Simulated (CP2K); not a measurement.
# CH2BFOS (SMILES OB1SC1F) at PM3

What is the vertical singlet–triplet gap of CH2BFOS at PM3? 

The results are computed with CP2K 2026.2.

4 further runs of the same task are left out: 2 that didn't finish, 2 set aside as unsound or not needed.

## (1) Starting point

The species is CH2BFOS (7 atoms), meant as a singlet with charge 0. As SMILES, `OB1SC1F`. Geometry: relaxed at GFN2-xTB. This is one conformer, not always the lowest.

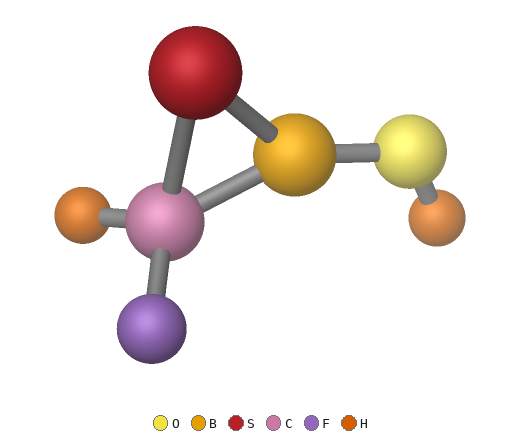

The structure, seen from a chosen angle (oxygen yellow, boron amber, sulfur red, carbon pink, fluorine purple, hydrogen orange).

## (2) A single-point energy at PM3

The input, qs.inp:

```
&FORCE_EVAL
    METHOD QUICKSTEP
    &DFT
        CHARGE 0
        MULTIPLICITY 1
        &QS
            METHOD PM3
            EPS_DEFAULT 1.0E-10
            &SE
                &COULOMB
                    CUTOFF [angstrom] 50
                    RC_RANGE [angstrom] 0
                &END COULOMB
                &EXCHANGE
                    CUTOFF [angstrom] 50
                    RC_RANGE [angstrom] 0
                &END EXCHANGE
            &END SE
        &END QS
        &POISSON
            PERIODIC NONE
            POISSON_SOLVER ANALYTIC
        &END POISSON
        ! self-consistent field
        &SCF
            SCF_GUESS ATOMIC
            EPS_SCF 1.0E-07
            MAX_SCF 150
            &DIAGONALIZATION
                ALGORITHM STANDARD
            &END DIAGONALIZATION
            &MIXING
                METHOD DIRECT_P_MIXING
                ALPHA 0.4
            &END MIXING
        &END SCF
        ! extra output
        &PRINT
            &MOMENTS
                PERIODIC F
                REFERENCE COM
                MAX_MOMENT 1
            &END MOMENTS
            &MO ON
                ENERGIES T
                OCCUPATION_NUMBERS T
                NDIGITS 6
                &EACH
                    QS_SCF 0
                &END EACH
                ADD_LAST NUMERIC
            &END MO
            &HIRSHFELD OFF
            &END HIRSHFELD
        &END PRINT
    &END DFT
    ! atoms, cell and kinds
    &SUBSYS
        &CELL
            ABC [angstrom] 15.1 14.6 15.2
            PERIODIC NONE
        &END CELL
        &COORD
            O     -1.150400     0.212280     1.421320
            B     -0.281920    -0.232260     0.533410
            S      0.816040    -1.561390     0.228730
            C      0.494820    -0.039780    -0.790820
            F      1.549850     0.831510    -0.883920
            H     -1.581140     1.057480     1.287530
            H      0.152760    -0.267840    -1.796250
        &END COORD
        &TOPOLOGY
            &CENTER_COORDINATES
            &END CENTER_COORDINATES
        &END TOPOLOGY
    &END SUBSYS
&END FORCE_EVAL

&GLOBAL
    PROJECT_NAME qs
    RUN_TYPE ENERGY
    PRINT_LEVEL MEDIUM
&END GLOBAL
```

Launch:

```bash
$ OMP_NUM_THREADS=1 cp2k.psmp -i qs.inp -o qs.out
```

The log of the run:

```text
CP2K| version string:                                       CP2K version 2026.2
[...]
 GLOBAL| Method name                                                        CP2K
[...]
 GLOBAL| Run type                                                         ENERGY
[...]
                             - Atoms:                                          7
[...]
                             - Spherical basis functions:                     22
[...]
 Number of electrons:                                                         28
[...]
     1 P_Mix/Diag. 0.40E+00    0.0     0.75828060       -36.3432367263 -3.63E+01
[...]
    31 DIIS/Diag.  0.57E-07    0.0     0.00000008       -41.4562555870 -4.97E-14
  *** SCF run converged in    31 steps ***
  Core-core repulsion energy [eV]:                           1763.11632665038496
  Core Hamiltonian energy [eV]:                             -1857.30588107408698
  Two-electron integral energy [eV]:                        -2067.78505922173690
  Electronic energy [eV]:                                   -2891.19841068495498
  Total energy [eV]:                                        -1128.08208403457024
  Atomic reference energy [eV]:                              1123.89446606285014
  Heat of formation [kcal/mol]:                               -96.56877218969555
[...]
 SE_DIPOLE| Moment [Debye]          2.56699195      -1.98972427       0.61217513
 SE_DIPOLE| Derivative [a.u.]       0.00000000       0.00000000       0.00000000
 ENERGY| Total FORCE_EVAL ( QS ) energy [hartree]            -41.456255587044346
[...]
```

It took 0.47 s on 1 thread of Arm Neoverse N1, shared host; peak memory 0.13 GiB.

## (3) The triplet

The input, calc.inp:

```
&GLOBAL
  PROJECT calc
  RUN_TYPE ENERGY
  PRINT_LEVEL MEDIUM
&END

&FORCE_EVAL
  METHOD QUICKSTEP
  &DFT
    MULTIPLICITY 3
    SPIN_POLARIZED T
    ! Quickstep
    &QS
      METHOD PM3
      EPS_DEFAULT 1.0E-10
      &SE
        &COULOMB
          CUTOFF [angstrom] 50
          RC_RANGE [angstrom] 0
        &END
        &EXCHANGE
          CUTOFF [angstrom] 50
          RC_RANGE [angstrom] 0
        &END
      &END
    &END
    ! no periodic images
    &POISSON
      PERIODIC NONE
      POISSON_SOLVER ANALYTIC
    &END
    &SCF
      SCF_GUESS ATOMIC
      EPS_SCF 1.0E-07
      MAX_SCF 40
      &OT
        MINIMIZER CG
        PRECONDITIONER FULL_ALL
      &END
      &OUTER_SCF
        EPS_SCF 1.0E-07
        MAX_SCF 10
      &END
    &END
    &PRINT
      &MOMENTS
        PERIODIC F
        REFERENCE COM
        MAX_MOMENT 1
      &END
      &MO_CUBES
        NLUMO 5
        NHOMO -1
        WRITE_CUBE F
      &END
      &HIRSHFELD OFF
      &END
    &END
  &END
  &SUBSYS
    &CELL
      ABC 15.1 14.6 15.2
      PERIODIC NONE
    &END
    &COORD
      O     -1.150400     0.212280     1.421320
      B     -0.281920    -0.232260     0.533410
      S      0.816040    -1.561390     0.228730
      C      0.494820    -0.039780    -0.790820
      F      1.549850     0.831510    -0.883920
      H     -1.581140     1.057480     1.287530
      H      0.152760    -0.267840    -1.796250
    &END
    &TOPOLOGY
      &CENTER_COORDINATES
      &END
    &END
  &END
&END
```

Launch:

```bash
$ OMP_NUM_THREADS=1 cp2k.psmp calc.inp > calc.out
```

The log of the run:

```text
CP2K| version string:                                       CP2K version 2026.2
[...]
 GLOBAL| Method name                                                        CP2K
[...]
 GLOBAL| Run type                                                         ENERGY
[...]
                             - Atoms:                                          7
[...]
                             - Spherical basis functions:                     22
[...]
 Number of electrons:                                                         15
[...]
     1 OT CG       0.15E+00    0.0     0.15587390       -37.2398434431 -3.72E+01
[...]
    33 OT CG       0.66E+00    0.0     0.00000005       -41.3874823810 -1.20E-11
  *** SCF run converged in    33 steps ***
  Core-core repulsion energy [eV]:                           1763.11632665038496
  Core Hamiltonian energy [eV]:                             -1831.49910885418490
  Two-electron integral energy [eV]:                        -2115.65577544158532
  Electronic energy [eV]:                                   -2889.32699657497733
  Total energy [eV]:                                        -1126.21066992459237
  Atomic reference energy [eV]:                              1123.89446606285014
  Heat of formation [kcal/mol]:                               -53.41293417403102
[...]
 SE_DIPOLE| Moment [Debye]          0.73714324       0.47666933       0.72209394
 SE_DIPOLE| Derivative [a.u.]       0.00000000       0.00000000       0.00000000
 *** WARNING in qs_scf_post_se.F:140 :: Printing of MO cube files not ***
 *** implemented for Semi-Empirical method.                           ***
 ENERGY| Total FORCE_EVAL ( QS ) energy [hartree]            -41.387482380953728
[...]
```

Wall time 2.5 s (1 thread of Arm Neoverse N1, shared host); peak memory 0.14 GiB.

## (4) What came out

At PM3:

| quantity | value |
| --- | --- |
| singlet: total energy | -41.45626 Eh |
| singlet: dipole moment | 3.31 D |
| singlet: HOMO energy | -9.95 eV |
| singlet: heat of formation | -96.6 kcal/mol |
| triplet: total energy | -41.38748 Eh |
| triplet: dipole moment | 1.14 D |
| triplet: heat of formation | -53.4 kcal/mol |
| vertical energy of the triplet above the singlet | 1.871 eV |

**Reading.** At this shape the triplet lies 1.87 eV (43 kcal/mol) above the singlet.
